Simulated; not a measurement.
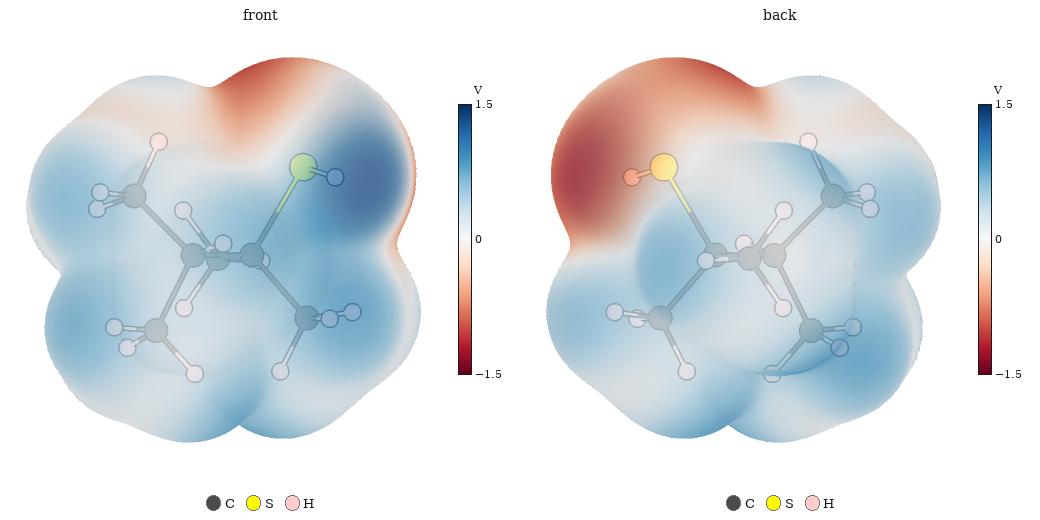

C₆H₁₄S. The molecular electrostatic potential painted on the density surface at 0.002 e/bohr³, seen from the front and from behind; the colour scale runs from red (negative) to blue (positive).

Geometry: PBE0-D4/def2-TZVP.

Theory: RKS PBE0-D4/def2-TZVPP.

Input

```
crystal:
  periodic: [false, false, false]
  atoms:
    - {symbol: C, position_ang: [0.533126, -0.944431, -1.483554]}
    - {symbol: C, position_ang: [0.541224, -0.684618, 0.020598]}
    - {symbol: C, position_ang: [-0.087830, -1.866438, 0.744659]}
    - {symbol: C, position_ang: [-0.091921, 0.676841, 0.398517]}
    - {symbol: C, position_ang: [0.518970, 1.814565, -0.409439]}
    - {symbol: C, position_ang: [-1.607704, 0.686894, 0.232558]}
    - {symbol: S, position_ang: [0.183859, 1.021100, 2.185053]}
    - {symbol: H, position_ang: [-0.484650, -0.958777, -1.883571]}
    - {symbol: H, position_ang: [0.972666, -1.923282, -1.689460]}
    - {symbol: H, position_ang: [1.107150, -0.203840, -2.041547]}
    - {symbol: H, position_ang: [1.591155, -0.619870, 0.334361]}
    - {symbol: H, position_ang: [-1.094251, -2.070710, 0.369037]}
    - {symbol: H, position_ang: [0.507754, -2.767214, 0.579615]}
    - {symbol: H, position_ang: [-0.149764, -1.691655, 1.819621]}
    - {symbol: H, position_ang: [0.174791, 2.776816, -0.028357]}
    - {symbol: H, position_ang: [0.232928, 1.743123, -1.462072]}
    - {symbol: H, position_ang: [1.610988, 1.797656, -0.353517]}
    - {symbol: H, position_ang: [-2.095835, -0.035826, 0.888169]}
    - {symbol: H, position_ang: [-1.875979, 0.447982, -0.799291]}
    - {symbol: H, position_ang: [-2.008086, 1.676435, 0.461729]}
    - {symbol: H, position_ang: [1.521415, 1.125237, 2.116910]}
basis:
  gaussian: {orbitals: def2-TZVPP}
hamiltonian: {xc: pbe0, dispersion: d4}
output: {orbitals: {seedname: orbitals}}
```

Command:

```sh
dft run in.yaml --threads 2 --pin off --events-out ev --progress --plain --max-ram 32768MiB --backend cuda --devices 0, --max-vram 18GiB
```

Where is the surface potential most negative and most positive?

Answer. The most negative region (about −1.1 V) lies over S7, the most positive (about +1.1 V) over H21.

Time and hardware: the PBE0-D4/def2-TZVPP single point behind this (21 atoms in its input) took 2.9 s of wall time on one NVIDIA H100 GPU, with 2 threads of AMD EPYC 7R13. The host and GPU were shared with other jobs. The program was a development build.
